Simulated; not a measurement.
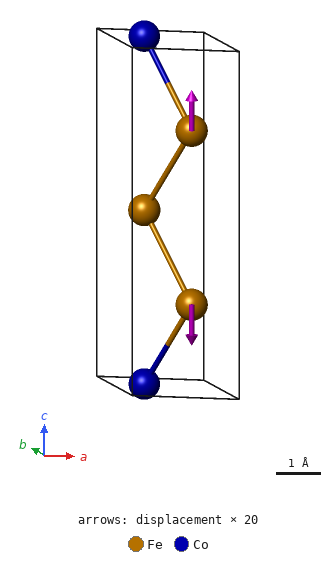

A relaxation of solid Fe3Co (a generated structure, set up in P-6m2) (coarse preliminary run). The starting structure is drawn; purple arrows show the displacements (the part carried along by the change of the cell is left out), magnified 20 times.

Style: ball-and-stick. Shown: the cell of the calculation, slightly off an axis.

These are results of an electronic-structure code, DFT PBE, scalar-relativistic, plane waves, PAW, not measurements. Settings: plane-wave cutoff 420 eV; k-point mesh 6 × 6 × 2; occupations gaussian; smearing width 0.1 eV; collinear spin; cell and atoms relaxed; force threshold 0.04 eV/Å; at most 70 steps.

Q: Atoms of which element are displaced furthest, and by how much?

A: Iron: up to 0.048 Å, against 0.000 Å for cobalt.

Q: What did the optimiser do to the structure, and how much energy did it gain?

A: Over 4 accepted moves (6 points after the start) the energy falls by 26.7 meV per atom. The largest force component goes from 0.64 to 0.014 eV/Å. Pressure: 9.77 GPa at the start and −0.07 GPa at the end. The SCF was repeated twice at an unchanged geometry on a basis and grid sized afresh for the cell, which shifted the energy by 0.6 meV per atom at most. The largest moves relative to the cell, 0.048 Å, are those of Fe atoms. Co stays in place. The drawn cell changes as follows: a = b 2.509 → 2.530 Å (+0.8 %), c 8.154 → 8.429 Å (+3.4 %); the volume changes by +5.1 %. Some distances before and after: Fe–Fe 2.501 → 2.604 Å, Co–Fe 2.501 → 2.525 Å, Fe–Fe 2.509 → 2.530 Å, Co–Co 2.509 → 2.530 Å. The space group stays P-6m2 (No. 187). Cost: 31 s on 4 threads of Intel(R) Xeon(R) Processor @ 2.50GHz (Skylake/Cascade Lake) (shared host), peak memory 0.42 GiB.

Limits of the set-up: the k-point mesh is coarse for a cell with partly filled bands.
